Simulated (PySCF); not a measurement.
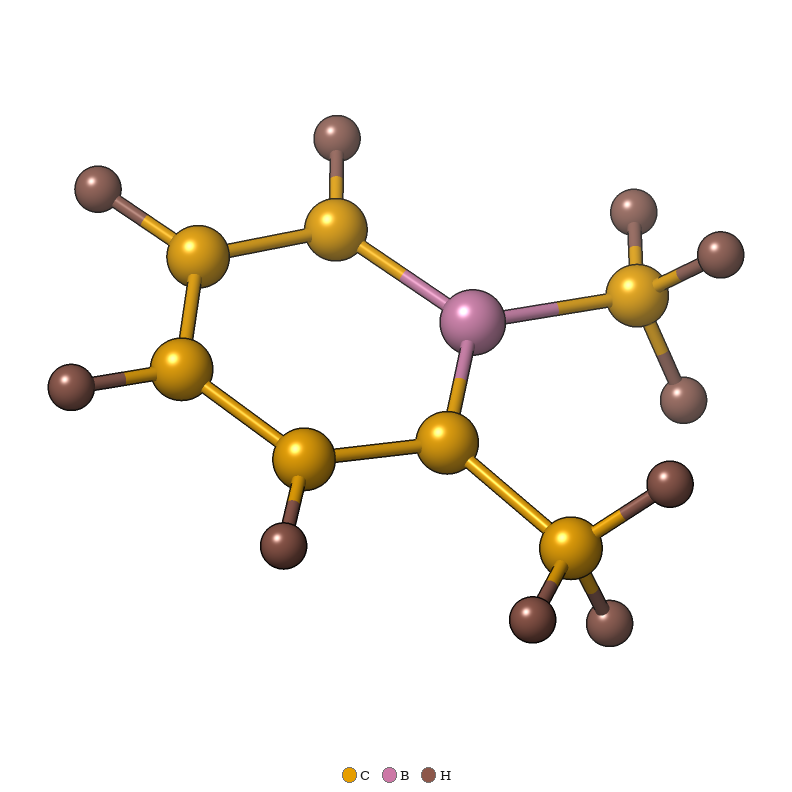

The species has charge −1 and is a spin singlet. The geometry was computed by an optimisation with GFN2-xTB. No frequency run is at hand to confirm it as a minimum. Properties computed with CAM-B3LYP/def2-SVPD, gas phase (PySCF 2.14.0).

> Give the mean static polarisability at this level.

111.1 bohr³.

> Give the HOMO energy (Kohn–Sham orbital) at this level.

−1.58 eV.

The geometry is semi-empirical. Around B such bond lengths and angles can be off by a tenth of an ångström or more and by several degrees, and values that hang on the shape move with them.

Cost: the TDDFT CAM-B3LYP/def2-SVPD run behind this (18 atoms in its input) took 54 s of wall time on one thread (processor not recorded).
